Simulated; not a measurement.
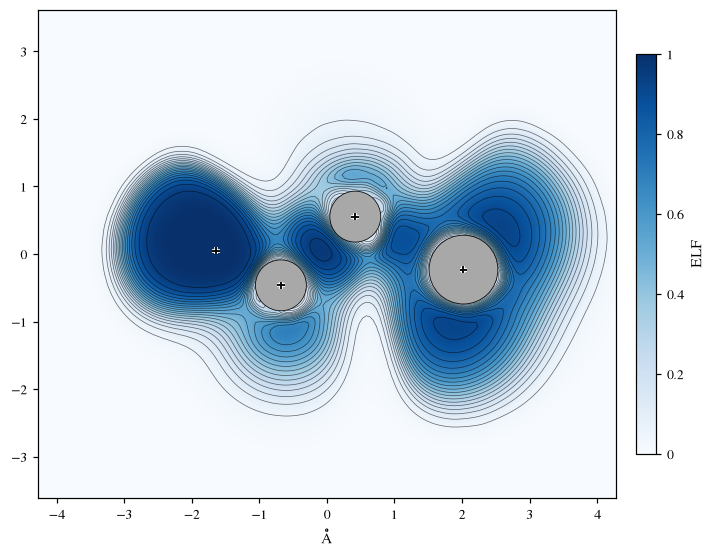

The electron localisation function on a plane through atoms (crosses mark nuclei in the plane; grey discs cover the cores).

All numbers below come from an electronic-structure code, RKS PBE0-D4/def2-TZVPP.

Candidates:
A. BClH$_{2}$O
B. CH$_{6}$NSi···H
C. C$_{2}$H$_{4}$ClF

Q: Which candidate gave the map?

A: Candidate C: C$_{2}$H$_{4}$ClF on the plane of atoms C2, C5 and H6, which holds C, Cl and H. C–C (1.50 Å): the ELF peaks at about 0.95 between the atoms, as expected for localised, covalent bonding. C–Cl (1.78 Å): the ELF peaks at about 0.90 between the atoms; a covalent bond.

Timing: 3 timed runs behind this (PBE0-D4/def2-TZVPP; inputs of 5 to 10 atoms) took 1.1 to 4.2 s of wall time each, on 2 threads of Arm Neoverse N1 or Arm Neoverse V1. The hosts were shared, and the program was a development build.
